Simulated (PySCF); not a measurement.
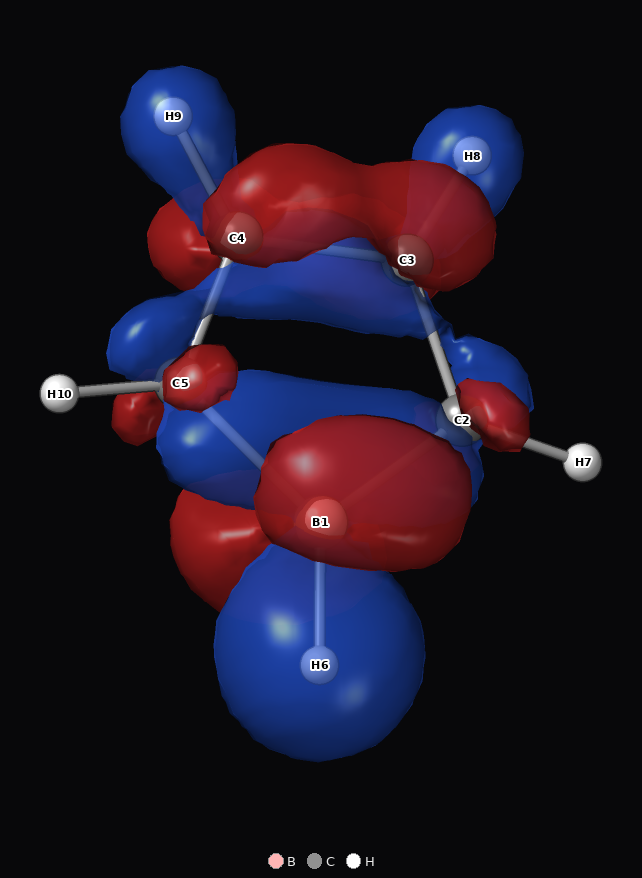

Figure. C$_{4}$H$_{5}$B, SMILES `B1C=CC=C1`. Unrelaxed difference density of T₃ less the ground state (TDA triplet states), ±0.03 e/Å³; red: gain, blue: loss.

Level of theory: PBE/6-31+G* (PySCF), at a geometry from GFN2-xTB. This is a single-reference result, which may miss multireference character in this system. No frequency check shows the geometry to be a minimum.

> How does the charge move on excitation?

0.69 e is displaced in all, of which about 0.2 e passes between atoms: H6 (0.18 e) loses electrons and B1 (0.08 e) and C3 and C4 (0.07 e each) gain them. The state: 3.70 eV (335 nm), spin-forbidden from the singlet ground state; the leading pair carries 100 %; hole on B1 (28 %), H6 (21 %) and C2 and C5 (12 % each), electron on B1 (36 %), C3 and C4 (16 % each) and C2 and C5 (12 % each); their centroids lie 0.4 Å apart.

The PySCF run behind this (10 atoms in its input) needed 52 s (wall time) on one thread of Intel Xeon Platinum 8375C (Ice Lake). The host was shared with other jobs.
